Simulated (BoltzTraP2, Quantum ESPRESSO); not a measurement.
# Band extrema and thermoelectric coefficients of YSb (invented, zincblende type), part 4 of 6

How do electrons and holes move in YSb (invented, zincblende type)? Find the band edges, their curvature and the transport coefficients against doping.

Quantum ESPRESSO 7.5; DFT PBE, scalar-relativistic, plane waves, SSSP efficiency pseudopotentials.

So far, gap on the ground-state mesh (eV): step 2 (a first look on a coarse mesh) 1.60; step 3 (relaxation) 1.47. The relaxed cell has a = 6.950 Å (conventional setting).

### Step 5. Bands over the whole zone

A mesh of 16×16×16 points at fixed density shows where the extrema lie and feeds the interpolation.

Contents of nscf.in:

```
&CONTROL
  verbosity = 'high'
  calculation = 'nscf'
  prefix      = 'x'
  outdir      = './tmp'
  pseudo_dir  = './pseudo'
/
&SYSTEM
  nbnd = 21
  ibrav       = 0
  nat         = 2
  ntyp        = 2
  ecutwfc     = 45.0
  ecutrho     = 360.0
  occupations = 'fixed'
/
&ELECTRONS
  diago_full_acc = .true.
  diago_thr_init = 1.0d-9
  conv_thr         = 1.0d-12
  mixing_beta      = 0.7
  electron_maxstep = 100
/
ATOMIC_SPECIES
 Y      88.9058  Y.upf
 Sb    121.7600  Sb.upf
CELL_PARAMETERS angstrom
     0.000000000    3.474765682    3.474765682
     3.474765682    0.000000000    3.474765682
     3.474765682    3.474765682    0.000000000
ATOMIC_POSITIONS crystal
 Y      0.000000000   0.000000000   0.000000000
 Sb     0.250000000   0.250000000   0.250000000
K_POINTS automatic
 16 16 16 0 0 0
```

Run with:

```
OMP_NUM_THREADS=1 mpirun -n 4 pw.x -nk 4 -in nscf.in > nscf.out
```

Log:

```text
[banner, memory and clock lines left out]
Program PWSCF v.7.5

     Atomic positions and unit cell read from directory:
     ./tmp/x.save/

     Message from routine setup:
     using ibrav=0 with symmetry is DISCOURAGED, use correct ibrav instead

     G-vector sticks info

     bravais-lattice index     =            0
     lattice parameter (alat)  =       9.2862  a.u.
     unit-cell volume          =     566.2434 (a.u.)^3
     number of atoms/cell      =            2
     number of atomic types    =            2
     number of electrons       =        26.00
     number of Kohn-Sham states=           21
     kinetic-energy cutoff     =      45.0000  Ry
     charge density cutoff     =     360.0000  Ry
     Exchange-correlation=  SLA  PW   PBX  PBC
                           (   1   4   3   4   0   0   0)

     celldm(1)=   9.286229  celldm(2)=   0.000000  celldm(3)=   0.000000
     celldm(4)=   0.000000  celldm(5)=   0.000000  celldm(6)=   0.000000

     crystal axes: (cart. coord. in units of alat)
               a(1) = (   0.000000   0.707107   0.707107 )
               a(2) = (   0.707107   0.000000   0.707107 )
               a(3) = (   0.707107   0.707107   0.000000 )

     reciprocal axes: (cart. coord. in units 2 pi/alat)
               b(1) = ( -0.707107  0.707107  0.707107 )
               b(2) = (  0.707107 -0.707107  0.707107 )
               b(3) = (  0.707107  0.707107 -0.707107 )

     PseudoPot. # 1 for Y  read from file:
     ./pseudo/Y.upf
     Pseudo is Ultrasoft + core correction, Zval = 11.0
     Using radial grid of  885 points,  6 beta functions with:
                l(1) =   0
                l(2) =   0
                l(3) =   1
                l(4) =   1
                l(5) =   2
                l(6) =   2
     Q(r) pseudized with  6 coefficients,  rinner =    1.200   1.200   1.200
                                                       1.200   1.200

     PseudoPot. # 2 for Sb read from file:
     ./pseudo/Sb.upf
     Pseudo is Ultrasoft + core correction, Zval = 15.0
     Using radial grid of  891 points,  6 beta functions with:
                l(1) =   0
                l(2) =   0
                l(3) =   1
                l(4) =   1
                l(5) =   2
                l(6) =   2
     Q(r) pseudized with  8 coefficients,  rinner =    1.350   1.350   1.350
                                                       1.350   1.350

     atomic species   valence    mass     pseudopotential
     Y                11.00    88.90580     Y ( 1.00)
     Sb               15.00   121.76000     Sb( 1.00)

     24 Sym. Ops. (no inversion) found

   Cartesian axes

     site n.     atom                  positions (alat units)
         1        Y      tau(   1) = (   0.0000000   0.0000000   0.0000000  )
         2        Sb     tau(   2) = (   0.3535534   0.3535534   0.3535534  )

   Crystallographic axes

     site n.     atom                  positions (cryst. coord.)
         1        Y      tau(   1) = (  0.0000000  0.0000000  0.0000000  )
         2        Sb     tau(   2) = (  0.2500000  0.2500000  0.2500000  )

     number of k points=   145
                       cart. coord. in units 2pi/alat
        k(    1) = (   0.0000000   0.0000000   0.0000000), wk =   0.0004883
        k(    2) = (   0.0441942   0.0441942  -0.0441942), wk =   0.0039062
        k(    3) = (   0.0883883   0.0883883  -0.0883883), wk =   0.0039062
        k(    4) = (   0.1325825   0.1325825  -0.1325825), wk =   0.0039062
        k(    5) = (   0.1767767   0.1767767  -0.1767767), wk =   0.0039062
        k(    6) = (   0.2209709   0.2209709  -0.2209709), wk =   0.0039062
        [...]

                       cryst. coord.
        k(    1) = (   0.0000000   0.0000000   0.0000000), wk =   0.0004883
        k(    2) = (   0.0000000   0.0000000   0.0625000), wk =   0.0039062
        k(    3) = (   0.0000000   0.0000000   0.1250000), wk =   0.0039062
        k(    4) = (  -0.0000000  -0.0000000   0.1875000), wk =   0.0039062
        k(    5) = (   0.0000000   0.0000000   0.2500000), wk =   0.0039062
        k(    6) = (   0.0000000   0.0000000   0.3125000), wk =   0.0039062
        [...]

     Dense  grid:    65427 G-vectors     FFT dimensions: (  60,  60,  60)

     Smooth grid:    23049 G-vectors     FFT dimensions: (  40,  40,  40)

     Dynamical RAM for                 wfc:       0.92 MB

     Dynamical RAM for     wfc (w. buffer):       0.92 MB

     Dynamical RAM for           str. fact:       2.00 MB

     Dynamical RAM for           local pot:       0.00 MB

     Dynamical RAM for          nlocal pot:       1.59 MB

     Dynamical RAM for                qrad:       3.05 MB

     Dynamical RAM for          rho,v,vnew:       7.94 MB

     Dynamical RAM for           G-vectors:       3.92 MB

     Dynamical RAM for          h,s,v(r/c):       0.08 MB

     Dynamical RAM for          <psi|beta>:       0.01 MB

     Dynamical RAM for                 psi:       1.85 MB

     Dynamical RAM for                hpsi:       1.85 MB

     Dynamical RAM for                spsi:       1.85 MB

     Dynamical RAM for      wfcinit/wfcrot:       1.86 MB

     Dynamical RAM for           addusdens:      47.42 MB

     Check: negative core charge=   -0.000004

     The potential is recalculated from file :
     ./tmp/x.save/charge-density

     negative rho (up, down):  4.255E-02 0.000E+00
     Starting wfcs are   22 randomized atomic wfcs

     Band Structure Calculation
     Davidson diagonalization with overlap

     Computing kpt #:     1  of    37 on this pool

     Computing kpt #:     2  of    37 on this pool

     Computing kpt #:     3  of    37 on this pool

     Computing kpt #:     4  of    37 on this pool

     Computing kpt #:     5  of    37 on this pool

     Computing kpt #:     6  of    37 on this pool

     Computing kpt #:     7  of    37 on this pool

     Computing kpt #:     8  of    37 on this pool

     Computing kpt #:     9  of    37 on this pool

     Computing kpt #:    10  of    37 on this pool

     Computing kpt #:    11  of    37 on this pool

     Computing kpt #:    12  of    37 on this pool

     Computing kpt #:    13  of    37 on this pool

     Computing kpt #:    14  of    37 on this pool

     Computing kpt #:    15  of    37 on this pool

     Computing kpt #:    16  of    37 on this pool

[...]
Computing kpt #:    30  of    37 on this pool

     Computing kpt #:    31  of    37 on this pool

     Computing kpt #:    32  of    37 on this pool

     Computing kpt #:    33  of    37 on this pool

     Computing kpt #:    34  of    37 on this pool

     Computing kpt #:    35  of    37 on this pool

     Computing kpt #:    36  of    37 on this pool

     Computing kpt #:    37  of    37 on this pool

     ethr =  1.00E-09,  avg # of iterations = 27.7

     End of band structure calculation

          k = 0.0000 0.0000 0.0000 (  2891 PWs)   bands (ev):

   -37.1504 -21.4864 -21.4864 -21.4864 -21.4623 -21.4623 -17.1022 -17.1022
   -17.1022  -2.6496   4.7351   4.7351   4.7351   8.0042   8.0042   8.0561
    11.3880  11.3880  11.3880  12.3846  12.3846

          k = 0.0442 0.0442-0.0442 (  2846 PWs)   bands (ev):

   -37.1504 -21.4863 -21.4863 -21.4860 -21.4622 -21.4622 -17.1037 -17.1024
   -17.1024  -2.6310   4.6612   4.7457   4.7457   7.9864   7.9864   8.1841
    11.1934  11.3772  11.3772  12.2968  12.4036

          k = 0.0884 0.0884-0.0884 (  2842 PWs)   bands (ev):

   -37.1503 -21.4860 -21.4860 -21.4851 -21.4622 -21.4622 -17.1083 -17.1032
   -17.1032  -2.5774   4.4751   4.7753   4.7753   7.9451   7.9451   8.5211
    10.7066  11.2945  11.2945  12.1041  12.5046

          k = 0.1326 0.1326-0.1326 (  2869 PWs)   bands (ev):

   -37.1502 -21.4857 -21.4857 -21.4837 -21.4623 -21.4623 -17.1151 -17.1043
   -17.1043  -2.4956   4.2440   4.8176   4.8176   7.9085   7.9085   8.9530
    10.1076  11.0786  11.0786  11.9369  12.7347

     [... levels at further points cut ...]
          k =-0.7071 0.3536 0.0000 (  2872 PWs)   bands (ev):

   -37.1494 -21.4827 -21.4822 -21.4766 -21.4627 -21.4620 -17.1406 -17.1217
   -17.1185  -1.9400   4.1183   4.1868   5.1726   6.7970   7.9229   8.4303
     8.9669   9.7275  12.8653  12.8792  13.1153

     highest occupied, lowest unoccupied level (ev):     5.2493    6.7178

     XML data file, pseudopotentials, collected wavefunctions
```

Run time: 20 s. Hardware: 4 MPI ranks of Arm Neoverse V1, shared host; peak memory 0.11 GiB; 80 s of CPU time.

Numbers from this step:

| Item | Value |
| --- | --- |
| gap on the band mesh | 1.468 eV |

### Step 6. Bands along a path

Eigenvalues along a path through the zone show the dispersion between the points of the mesh.

A path through the symmetry points, for the eye.

bands.in, as its differences from nscf.in of step 5:

```diff
@@ -2,3 +2,3 @@
   verbosity = 'high'
-  calculation = 'nscf'
+  calculation = 'bands'
   prefix      = 'x'
@@ -33,3 +33,12 @@
  Sb     0.250000000   0.250000000   0.250000000
-K_POINTS automatic
- 16 16 16 0 0 0
+K_POINTS crystal
+ 50
+   0.000000000  0.000000000  0.000000000 1
+  -0.062500000 -0.062500000  0.000000000 1
+  -0.125000000 -0.125000000  0.000000000 1
+  -0.187500000 -0.187500000  0.000000000 1
+  -0.250000000 -0.250000000  0.000000000 1
+  -0.312500000 -0.312500000  0.000000000 1
+  -0.375000000 -0.375000000  0.000000000 1
+  -0.437500000 -0.437500000  0.000000000 1
+      [... 42 more points cut here ...]
```

Run with:

```
OMP_NUM_THREADS=1 mpirun -n 4 pw.x -nk 4 -in bands.in > bands.out
```

Log:

```text
[banner, memory and clock lines left out]
Program PWSCF v.7.5

     Atomic positions and unit cell read from directory:
     ./tmp/x.save/

     Message from routine setup:
     using ibrav=0 with symmetry is DISCOURAGED, use correct ibrav instead

     G-vector sticks info

     bravais-lattice index     =            0
     lattice parameter (alat)  =       9.2862  a.u.
     unit-cell volume          =     566.2434 (a.u.)^3
     number of atoms/cell      =            2
     number of atomic types    =            2
     number of electrons       =        26.00
     number of Kohn-Sham states=           21
     kinetic-energy cutoff     =      45.0000  Ry
     charge density cutoff     =     360.0000  Ry
     Exchange-correlation=  SLA  PW   PBX  PBC
                           (   1   4   3   4   0   0   0)

     celldm(1)=   9.286229  celldm(2)=   0.000000  celldm(3)=   0.000000
     celldm(4)=   0.000000  celldm(5)=   0.000000  celldm(6)=   0.000000

     crystal axes: (cart. coord. in units of alat)
               a(1) = (   0.000000   0.707107   0.707107 )
               a(2) = (   0.707107   0.000000   0.707107 )
               a(3) = (   0.707107   0.707107   0.000000 )

     reciprocal axes: (cart. coord. in units 2 pi/alat)
               b(1) = ( -0.707107  0.707107  0.707107 )
               b(2) = (  0.707107 -0.707107  0.707107 )
               b(3) = (  0.707107  0.707107 -0.707107 )

     PseudoPot. # 1 for Y  read from file:
     ./pseudo/Y.upf
     Pseudo is Ultrasoft + core correction, Zval = 11.0
     Using radial grid of  885 points,  6 beta functions with:
                l(1) =   0
                l(2) =   0
                l(3) =   1
                l(4) =   1
                l(5) =   2
                l(6) =   2
     Q(r) pseudized with  6 coefficients,  rinner =    1.200   1.200   1.200
                                                       1.200   1.200

     PseudoPot. # 2 for Sb read from file:
     ./pseudo/Sb.upf
     Pseudo is Ultrasoft + core correction, Zval = 15.0
     Using radial grid of  891 points,  6 beta functions with:
                l(1) =   0
                l(2) =   0
                l(3) =   1
                l(4) =   1
                l(5) =   2
                l(6) =   2
     Q(r) pseudized with  8 coefficients,  rinner =    1.350   1.350   1.350
                                                       1.350   1.350

     atomic species   valence    mass     pseudopotential
     Y                11.00    88.90580     Y ( 1.00)
     Sb               15.00   121.76000     Sb( 1.00)

     24 Sym. Ops. (no inversion) found

   Cartesian axes

     site n.     atom                  positions (alat units)
         1        Y      tau(   1) = (   0.0000000   0.0000000   0.0000000  )
         2        Sb     tau(   2) = (   0.3535534   0.3535534   0.3535534  )

   Crystallographic axes

     site n.     atom                  positions (cryst. coord.)
         1        Y      tau(   1) = (  0.0000000  0.0000000  0.0000000  )
         2        Sb     tau(   2) = (  0.2500000  0.2500000  0.2500000  )

     number of k points=    50
                       cart. coord. in units 2pi/alat
        k(    1) = (   0.0000000   0.0000000   0.0000000), wk =   0.0400000
        k(    2) = (   0.0000000   0.0000000  -0.0883883), wk =   0.0400000
        k(    3) = (   0.0000000   0.0000000  -0.1767767), wk =   0.0400000
        k(    4) = (  -0.0000000   0.0000000  -0.2651650), wk =   0.0400000
        k(    5) = (   0.0000000   0.0000000  -0.3535534), wk =   0.0400000
        k(    6) = (   0.0000000  -0.0000000  -0.4419417), wk =   0.0400000
        [...]

                       cryst. coord.
        k(    1) = (   0.0000000   0.0000000   0.0000000), wk =   0.0400000
        k(    2) = (  -0.0625000  -0.0625000   0.0000000), wk =   0.0400000
        k(    3) = (  -0.1250000  -0.1250000   0.0000000), wk =   0.0400000
        k(    4) = (  -0.1875000  -0.1875000   0.0000000), wk =   0.0400000
        k(    5) = (  -0.2500000  -0.2500000   0.0000000), wk =   0.0400000
        k(    6) = (  -0.3125000  -0.3125000   0.0000000), wk =   0.0400000
        [...]

     Dense  grid:    65427 G-vectors     FFT dimensions: (  60,  60,  60)

     Smooth grid:    23049 G-vectors     FFT dimensions: (  40,  40,  40)

     Dynamical RAM for                 wfc:       0.92 MB

     Dynamical RAM for     wfc (w. buffer):       0.92 MB

     Dynamical RAM for           str. fact:       2.00 MB

     Dynamical RAM for           local pot:       0.00 MB

     Dynamical RAM for          nlocal pot:       1.59 MB

     Dynamical RAM for                qrad:       3.05 MB

     Dynamical RAM for          rho,v,vnew:       7.94 MB

     Dynamical RAM for           G-vectors:       3.92 MB

     Dynamical RAM for          h,s,v(r/c):       0.08 MB

     Dynamical RAM for          <psi|beta>:       0.01 MB

     Dynamical RAM for                 psi:       1.85 MB

     Dynamical RAM for                hpsi:       1.85 MB

     Dynamical RAM for                spsi:       1.85 MB

     Dynamical RAM for      wfcinit/wfcrot:       1.86 MB

     Dynamical RAM for           addusdens:      47.42 MB

     Check: negative core charge=   -0.000004

     The potential is recalculated from file :
     ./tmp/x.save/charge-density

     negative rho (up, down):  4.255E-02 0.000E+00
     Starting wfcs are   22 randomized atomic wfcs

     Band Structure Calculation
     Davidson diagonalization with overlap

     Computing kpt #:     1  of    13 on this pool

     Computing kpt #:     2  of    13 on this pool

     Computing kpt #:     3  of    13 on this pool

     Computing kpt #:     4  of    13 on this pool

     Computing kpt #:     5  of    13 on this pool

     Computing kpt #:     6  of    13 on this pool

     Computing kpt #:     7  of    13 on this pool

     Computing kpt #:     8  of    13 on this pool

     Computing kpt #:     9  of    13 on this pool

     Computing kpt #:    10  of    13 on this pool

     Computing kpt #:    11  of    13 on this pool

     Computing kpt #:    12  of    13 on this pool

     Computing kpt #:    13  of    13 on this pool

     ethr =  1.00E-09,  avg # of iterations = 28.4

     End of band structure calculation

          k = 0.0000 0.0000 0.0000 (  2891 PWs)   bands (ev):

   -37.1504 -21.4864 -21.4864 -21.4864 -21.4623 -21.4623 -17.1022 -17.1022
   -17.1022  -2.6496   4.7351   4.7351   4.7351   8.0042   8.0042   8.0561
    11.3880  11.3880  11.3880  12.3846  12.3846

          k = 0.0000 0.0000-0.0884 (  2846 PWs)   bands (ev):

   -37.1503 -21.4861 -21.4861 -21.4860 -21.4623 -21.4622 -17.1038 -17.1028
   -17.1028  -2.6248   4.6398   4.7483   4.7483   7.9350   8.0237   8.2276
    11.2459  11.2459  11.3940  12.1467  12.4699

          k = 0.0000 0.0000-0.1768 (  2858 PWs)   bands (ev):

   -37.1502 -21.4857 -21.4857 -21.4851 -21.4624 -21.4621 -17.1084 -17.1045
   -17.1045  -2.5533   4.4081   4.7881   4.7881   7.7470   8.0802   8.6844
    10.8846  10.8846  11.2335  11.7744  12.7109

          k =-0.0000 0.0000-0.2652 (  2878 PWs)   bands (ev):

   -37.1501 -21.4851 -21.4851 -21.4836 -21.4625 -21.4620 -17.1152 -17.1072
   -17.1072  -2.4438   4.1332   4.8534   4.8534   7.4904   8.1680   9.3182
    10.4148  10.4148  10.5603  11.8402  13.0929

     [... levels at further points cut ...]
          k = 0.0000 0.0000-0.7071 (  2874 PWs)   bands (ev):

   -37.1494 -21.4821 -21.4821 -21.4773 -21.4632 -21.4616 -17.1440 -17.1184
   -17.1184  -1.9389   3.4276   5.2493   5.2493   6.7178   7.8995   8.6000
     8.7622   8.7622  12.1082  12.7948  14.8462

     XML data file, pseudopotentials, collected wavefunctions
```

Run time: 7.9 s. Hardware: 4 MPI ranks; peak memory 0.11 GiB.

The electronic bands at the labelled points (eV, zero at the Fermi or highest occupied level of the dense run; v1 is the highest filled band, c1 the lowest empty one):

| point | v3 | v2 | v1 | c1 | c2 | c3 | c4 |
| --- | --- | --- | --- | --- | --- | --- | --- |
| Γ | -0.51 | -0.51 | -0.51 | 2.75 | 2.75 | 2.81 | 6.14 |
| X | -1.82 | 0.00 | 0.00 | 1.47 | 2.65 | 3.35 | 3.51 |
| U | -1.47 | -0.67 | -0.07 | 1.65 | 2.87 | 2.91 | 3.99 |
| jump to K | -1.47 | -0.67 | -0.07 | 1.65 | 2.87 | 2.91 | 3.99 |
| Γ | -0.51 | -0.51 | -0.51 | 2.75 | 2.75 | 2.81 | 6.14 |
| L | -1.67 | -0.29 | -0.29 | 2.79 | 2.99 | 2.99 | 4.34 |
| W | -1.13 | -1.06 | -0.08 | 1.55 | 2.67 | 3.18 | 3.72 |
| X | -1.82 | 0.00 | 0.00 | 1.47 | 2.65 | 3.35 | 3.51 |

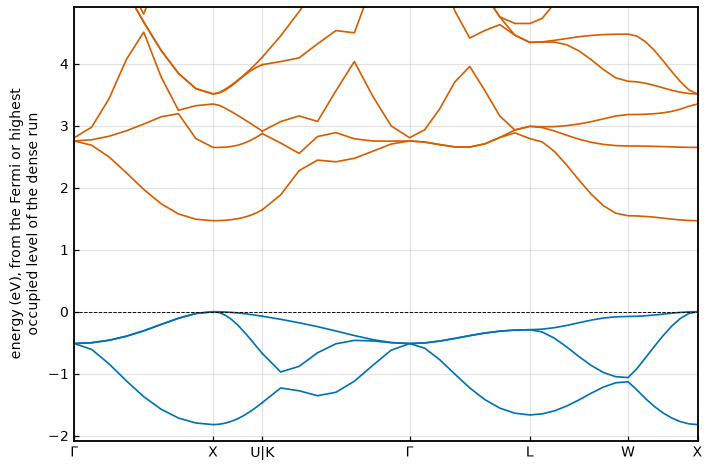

Electronic bands along the path; lines of filled and empty bands in two colours.

On this path the gap is direct, 1.47 eV, with the valence top at X and the conduction bottom at X.

(Part 4 of 6 ends here.)

[Launcher and loader lines and one remark on files are left out of these logs.]

[Logs are printed without paths, hosts, clocks, repeated set-up lines and the standing remarks that a program may print on its own settings, such as how far it seeks lower states.]

[Hosts, paths, dates, database ids (printed as entryN), source tags and the programs' standing remarks are cut or masked in the printed files.]
